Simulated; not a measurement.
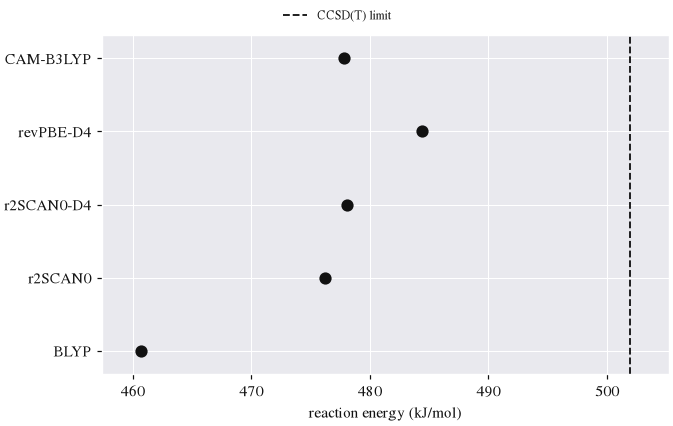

Electronic reaction energy of BH₂S₂Cl (SB(S)Cl) → BH₂S₂ (S[B]S) [doublet] + Cl ([Cl]) [doublet] (SMILES in brackets) at several levels (functionals in def2-TZVPP unless a basis is named), isolated molecules at PBE0-D4 triple-zeta geometries, minima by their frequencies, no zero-point or thermal terms. The line is frozen-core CCSD(T) at the basis limit (MP2 extrapolated from triple and quadruple zeta, plus CCSD(T) less MP2 in a smaller set). No dispersion term is added to CAM-B3LYP, r2SCAN0 and BLYP. The limit lies 14.9 kJ/mol from CCSD(T)/def2-TZVPP, so the line itself is uncertain by a part of that.

### What range do the values span, the line included?

From 460.7 kJ/mol (BLYP) to 501.9 kJ/mol (CCSD(T) limit).

### Which level comes closest to the line (CCSD(T) limit), and which misses most?

Closest revPBE-D4 (484.4 kJ/mol), against 501.9 kJ/mol; farthest BLYP (460.7 kJ/mol).
